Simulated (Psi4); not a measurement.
# M06-2X/def2-TZVPP run of BHF2 (SMILES FBF)

What is the vertical singlet–triplet gap of BHF2 at M06-2X/def2-TZVPP? The job is set up through a Python script.

Program for the calculation: Psi4 1.11.

1 further run of the same task is left out (set aside as unsound or not needed).

## Step 1: The system as given

The species is BHF2 (4 atoms), meant as a singlet with charge 0. SMILES: `FBF`. The coordinates come from a PBE0-D4/def2-TZVP relaxation.

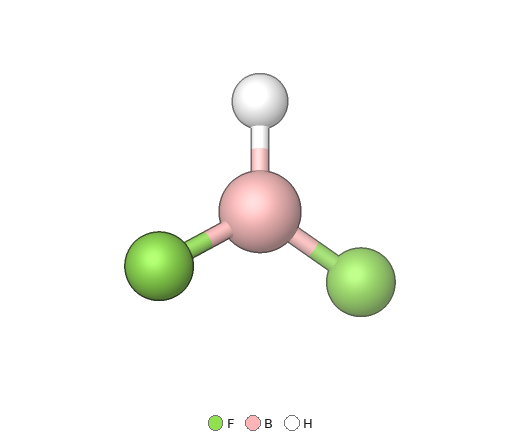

Viewed from a chosen angle; fluorine green, boron pink, hydrogen white.

## Step 2: Energy and gradient at M06-2X/def2-TZVPP

The input, bf2h.py:

```python
import psi4

psi4.set_memory('1600 MB')
psi4.set_num_threads(1)
psi4.set_output_file('output.dat', False)

m = psi4.geometry("""
0 1
F      1.154300     0.456900    -0.361900
B     -0.001900    -0.031000     0.025200
F     -1.095400     0.528700    -0.438900
H     -0.057000    -0.954600     0.775600
units angstrom
symmetry c1
no_reorient
no_com
""")

psi4.set_options({
    'basis': 'def2-TZVPP',
    'puream': True,
    'e_convergence': 1e-09,
    'd_convergence': 1e-08,
    'scf_type': 'pk',
    'dft_radial_points': 99,
    'dft_spherical_points': 590,
})

result, w = psi4.gradient('m06-2x', return_wfn=True)
psi4.oeprop(w, 'WIBERG_LOWDIN_INDICES', 'LOWDIN_CHARGES', 'DIPOLE', title='M06-2X')
print('gradient / Eh bohr^-1')
print(result.np.round(6))
print(f'energy = {w.energy():.10f} Eh')
```

Command:

```sh
python bf2h.py
```

output.dat:

```text
Psi4 1.11 release

gradient() will perform analytic gradient computation.

   => Loading Basis Set <=

    Name: DEF2-TZVPP
    Role: ORBITAL
    Keyword: BASIS

         ---------------------------------------------------------
                                   SCF
                              RKS Reference
                        1 Threads,   1525 MiB Core
         ---------------------------------------------------------

  ==> Geometry <==

    Molecular point group: c1
    Full point group: C1

    Geometry (in Angstrom), charge = 0, multiplicity = 1:

       Center              X                  Y                   Z               Mass
    ------------   -----------------  -----------------  -----------------  -----------------
         F            1.154300000000     0.456900000000    -0.361900000000    18.998403162730
         B           -0.001900000000    -0.031000000000     0.025200000000    11.009305360000
         F           -1.095400000000     0.528700000000    -0.438900000000    18.998403162730
         H           -0.057000000000    -0.954600000000     0.775600000000     1.007825032230

  Running in c1 symmetry.

  Rotational constants: A =      0.99763  B =      0.34987  C =      0.25903 [cm^-1]
  Rotational constants: A =  29908.07778  B =  10488.92031  C =   7765.51376 [MHz]
  Nuclear repulsion =   61.888554759542060

  Charge       = 0
  Multiplicity = 1
  Electrons    = 24
  Nalpha       = 12
  Nbeta        = 12

  ==> Algorithm <==

  SCF Algorithm Type is PK.
  DIIS enabled.
  MOM disabled.
  Fractional occupation disabled.
  Guess Type is SAD.
  Energy threshold   = 1.00e-09
  Density threshold  = 1.00e-08
  Integral threshold = 1.00e-12

  ==> Primary Basis <==

  Basis Set: DEF2-TZVPP
    Blend: DEF2-TZVPP
    Number of shells: 39
    Number of basis functions: 107
    Number of Cartesian functions: 123
    Spherical Harmonics?: true
    Max angular momentum: 3

  ==> DFT Potential <==

   => LibXC <=

    Version 7.1.2

   => Composite Functional: M06-2X <=

    Deriv               =              1
    GGA                 =           TRUE
    Meta                =           TRUE

    Exchange Hybrid     =           TRUE
    MP2 Hybrid          =          FALSE

   => Exchange Functionals <=

    1.0000   XC_HYB_MGGA_X_M06_2X

   => Exact (HF) Exchange <=

    0.5400               HF

   => Correlation Functionals <=

    1.0000   XC_MGGA_C_M06_2X

   => LibXC Density Thresholds  <==

    XC_MGGA_C_M06_2X:  1.00E-12
    XC_HYB_MGGA_X_M06_2X:  1.00E-15

   => Molecular Quadrature <=

    Radial Scheme          =       TREUTLER
    Pruning Scheme         =           NONE
    Nuclear Scheme         =       TREUTLER

    Blocking Scheme        =         OCTREE
    BS radius alpha        =              1
    Pruning alpha          =              1
    Radial Points          =             99
    Spherical Points       =            590
    Total Points           =         226790
    Total Blocks           =           1710
    Max Points             =            256
    Max Functions          =            105
    Weights Tolerance      =       1.00E-15

  ==> Integral Setup <==

  Using in-core PK algorithm.
   Calculation information:
      Number of atoms:                   4
      Number of AO shells:              39
      Number of primitives:             68
      Number of atomic orbitals:       123
      Number of basis functions:       107

      Integral cutoff                 1.00e-12
      Number of threads:                 1

  Performing in-core PK
  Using 33391062 doubles for integral storage.
  We computed 287623 shell quartets total.
  Whereas there are 304590 unique shell quartets.

  ==> DiskJK: Disk-Based J/K Matrices <==

    J tasked:                  Yes
    K tasked:                  Yes
    wK tasked:                  No
    Memory [MiB]:             1000
    Schwarz Cutoff:          1E-12

  Cached 9.1% of DFT collocation blocks in 0.130 [GiB].

  Minimum eigenvalue in the overlap matrix is 9.7249836309E-04.
  Reciprocal condition number of the overlap matrix is 1.7505930405E-04.
    Using symmetric orthogonalization.

  ==> Pre-Iterations <==

  SCF Guess: Superposition of Atomic Densities via on-the-fly atomic UHF (no occupation information).

   -------------------------
    Irrep   Nso     Nmo
   -------------------------
     A        107     107
   -------------------------
    Total     107     107
   -------------------------

  ==> Iterations <==

                        Total Energy        Delta E     RMS |[F,P]|

   @RKS iter SAD:  -224.57853877752981   -2.24579e+02   0.00000e+00
   @RKS iter   1:  -225.23089787474007   -6.52359e-01   3.65091e-03 ADIIS/DIIS
   @RKS iter   2:  -225.23019461804367    7.03257e-04   3.92095e-03 ADIIS/DIIS
   @RKS iter   3:  -225.27473278253871   -4.45382e-02   2.04257e-04 ADIIS/DIIS
   @RKS iter   4:  -225.27492038391873   -1.87601e-04   5.10173e-05 DIIS
   @RKS iter   5:  -225.27493218364273   -1.17997e-05   5.08196e-06 DIIS
   @RKS iter   6:  -225.27493234289989   -1.59257e-07   1.04773e-06 DIIS
   @RKS iter   7:  -225.27493234814997   -5.25009e-09   1.68562e-07 DIIS
   @RKS iter   8:  -225.27493234825744   -1.07462e-10   8.55594e-08 DIIS
   @RKS iter   9:  -225.27493234827898   -2.15437e-11   3.04813e-08 DIIS
   @RKS iter  10:  -225.27493234828256   -3.58114e-12   2.07399e-09 DIIS
  Energy and wave function converged.

  ==> Post-Iterations <==

   Electrons on quadrature grid:
      Ntotal   =   24.0000002354 ; deviation = 2.354e-07

    Orbital Energies [Eh]
    ---------------------

    Doubly Occupied:

       1A    -25.269794     2A    -25.269758     3A     -7.158471
       4A     -1.396111     5A     -1.366347     6A     -0.692796
       7A     -0.640460     8A     -0.620112     9A     -0.598447
      10A     -0.544154    11A     -0.532950    12A     -0.459530

    Virtual:

      13A      0.020458    14A      0.062101    15A      0.096634
      16A      0.100697    17A      0.154678    18A      0.193086
      19A      0.343891    20A      0.355789    21A      0.442683
      22A      0.463633    23A      0.475799    24A      0.524526
      25A      0.550455    26A      0.625392    27A      0.652971
      28A      0.660107    29A      0.704421    30A      0.716508
      31A      0.745612    32A      0.783294    33A      0.814680
      34A      0.858200    35A      0.895958    36A      0.931683
      37A      0.953990    38A      1.109004    39A      1.228246
      40A      1.279871    41A      1.391845    42A      1.634211
      43A      1.693699    44A      1.736647    45A      1.746696
      46A      1.791353    47A      1.825469    48A      1.859789
      49A      1.938123    50A      2.031885    51A      2.110869
      52A      2.135090    53A      2.241982    54A      2.284519
      55A      2.320804    56A      2.381716    57A      2.467239
      58A      2.709661    59A      2.750403    60A      2.774111
      61A      2.842817    62A      2.898674    63A      2.972504
      64A      3.161011    65A      3.358367    66A      3.410432
      67A      3.469418    68A      3.618030    69A      3.656661
      70A      3.696422    71A      3.843031    72A      3.885881
      73A      3.971252    74A      4.099327    75A      4.197824
      76A      4.217611    77A      4.273789    78A      4.427765
      79A      4.726437    80A      5.039340    81A      6.868923
      82A      6.872031    83A      6.890457    84A      6.895598
      85A      6.924779    86A      6.996308    87A      7.009689
      88A      7.047128    89A      7.115396    90A      7.127617
      91A      7.158934    92A      7.162491    93A      7.360391
      94A      7.442246    95A      8.298716    96A      8.385653
      97A      8.420334    98A      8.439286    99A      8.715953
     100A      8.794430   101A      8.846348   102A      8.888452
     103A      8.947409   104A      9.122649   105A     15.881186
     106A     57.171919   107A     57.370924

    Final Occupation by Irrep:
              A
    DOCC [    12 ]
    NA   [    12 ]
    NB   [    12 ]

  @RKS Final Energy:  -225.27493234828256

   => Energetics <=

    Nuclear Repulsion Energy =             61.8885547595420604
    One-Electron Energy =                -435.1721127068880719
    Two-Electron Energy =                 160.1719950267448382
    DFT Exchange-Correlation Energy =     -12.1633694276813831
    Empirical Dispersion Energy =           0.0000000000000000
    VV10 Nonlocal Energy =                  0.0000000000000000
    Total Energy =                       -225.2749323482825616

Computation Completed

Properties will be evaluated at   0.000000,   0.000000,   0.000000 [a0]

Properties computed using the SCF density matrix

 Multipole Moments:

 ------------------------------------------------------------------------------------
     Multipole            Electronic (a.u.)      Nuclear  (a.u.)        Total (a.u.)
 ------------------------------------------------------------------------------------

 L = 1.  Multiply by 2.5417464519 to convert [e a0] to [Debye]
 Dipole X            :         -0.8942851            0.8760770           -0.0182081
 Dipole Y            :        -14.9667736           14.6657865           -0.3009871
 Dipole Z            :         12.1604293          -11.9158571            0.2445723
 Magnitude           :                                                    0.3882529

 ------------------------------------------------------------------------------------

	total time  =         13 seconds =       0.22 minutes

         ------------------------------------------------------------
                                   SCF GRAD
         ------------------------------------------------------------

  ==> Geometry <==

    Molecular point group: c1
    Full point group: C1

    Geometry (in Angstrom), charge = 0, multiplicity = 1:

       Center              X                  Y                   Z               Mass
    ------------   -----------------  -----------------  -----------------  -----------------
         F            1.154300000000     0.456900000000    -0.361900000000    18.998403162730
         B           -0.001900000000    -0.031000000000     0.025200000000    11.009305360000
         F           -1.095400000000     0.528700000000    -0.438900000000    18.998403162730
         H           -0.057000000000    -0.954600000000     0.775600000000     1.007825032230

  Nuclear repulsion =   61.888554759542060

  ==> Basis Set <==

  Basis Set: DEF2-TZVPP
    Blend: DEF2-TZVPP
    Number of shells: 39
    Number of basis functions: 107
    Number of Cartesian functions: 123
    Spherical Harmonics?: true
    Max angular momentum: 3

  ==> DirectJKGrad: Integral-Direct SCF Gradients <==

    Gradient:                    1
    J tasked:                  Yes
    K tasked:                  Yes
    wK tasked:                  No
    Integrals threads:           1
    Schwarz Cutoff:          1E-12

  ==> DFT Potential <==

   => LibXC <=

    Version 7.1.2

   => Composite Functional: M06-2X <=

    Deriv               =              1
    GGA                 =           TRUE
    Meta                =           TRUE

    Exchange Hybrid     =           TRUE
    MP2 Hybrid          =          FALSE

   => Exchange Functionals <=

    1.0000   XC_HYB_MGGA_X_M06_2X

   => Exact (HF) Exchange <=

    0.5400               HF

   => Correlation Functionals <=

    1.0000   XC_MGGA_C_M06_2X

   => LibXC Density Thresholds  <==

    XC_MGGA_C_M06_2X:  1.00E-12
    XC_HYB_MGGA_X_M06_2X:  1.00E-15

   => Molecular Quadrature <=

    Radial Scheme          =       TREUTLER
    Pruning Scheme         =           NONE
    Nuclear Scheme         =       TREUTLER

    Blocking Scheme        =         OCTREE
    BS radius alpha        =              1
    Pruning alpha          =              1
    Radial Points          =             99
    Spherical Points       =            590
    Total Points           =         226790
    Total Blocks           =           1710
    Max Points             =            256
    Max Functions          =            105
    Weights Tolerance      =       1.00E-15

  -Total Gradient:
     Atom            X                  Y                   Z
    ------   -----------------  -----------------  -----------------
       1        0.000665308662     0.000073093185    -0.000055403585
       2        0.000078880029     0.002649985257    -0.002148949938
       3       -0.000581178052     0.000081420091    -0.000072493210
       4       -0.000169074843    -0.002905592206     0.002359037889

	total time  =          4 seconds =       0.07 minutes

Properties will be evaluated at   0.000000,   0.000000,   0.000000 [a0]

Properties computed using the M06-2X density matrix

 Multipole Moments:

 ------------------------------------------------------------------------------------
     Multipole            Electronic (a.u.)      Nuclear  (a.u.)        Total (a.u.)
 ------------------------------------------------------------------------------------

 L = 1.  Multiply by 2.5417464519 to convert [e a0] to [Debye]
 Dipole X            :         -0.8942851            0.8760770           -0.0182081
 Dipole Y            :        -14.9667736           14.6657865           -0.3009871
 Dipole Z            :         12.1604293          -11.9158571            0.2445723
 Magnitude           :                                                    0.3882529

 ------------------------------------------------------------------------------------
  Lowdin Charges: (a.u.)
   Center  Symbol    Alpha    Beta     Spin     Total
       1     F     4.32943  4.32943  0.00000  0.34114
       2     B     2.82741  2.82741  0.00000 -0.65482
       3     F     4.32934  4.32934  0.00000  0.34131
       4     H     0.51382  0.51382  0.00000 -0.02763

  Total alpha = 12.00000, Total beta = 12.00000, Total charge =  0.00000

  Wiberg Bond Indices using Orthogonal Lowdin Orbitals:

  Irrep: 1 Size: 4 x 4

                 1                   2                   3                   4

    1     0.00000000000000     2.14742577674061     0.07751293515326     0.06125216573642
    2     2.14742577674061     0.00000000000000     2.14769465948681     0.97629736551460
    3     0.07751293515326     2.14769465948681     0.00000000000000     0.06125471283796
    4     0.06125216573642     0.97629736551460     0.06125471283796     0.00000000000000

  Atomic Valences:

 #  #
 Irrep: 1
      1:    2.286190877630292
      2:    5.271417801742015
      3:    2.286462307478033
      4:    1.098804244088981
```

Standard output:

```text
gradient / Eh bohr^-1
[[ 6.650e-04  7.300e-05 -5.500e-05]
 [ 7.900e-05  2.650e-03 -2.149e-03]
 [-5.810e-04  8.100e-05 -7.200e-05]
 [-1.690e-04 -2.906e-03  2.359e-03]]
energy = -225.2749323483 Eh
```

It took 19 s on 1 thread of Intel Xeon 6975P-C (Granite Rapids), shared host; peak memory 0.6 GiB.

(Continued in part 2 of 2.)
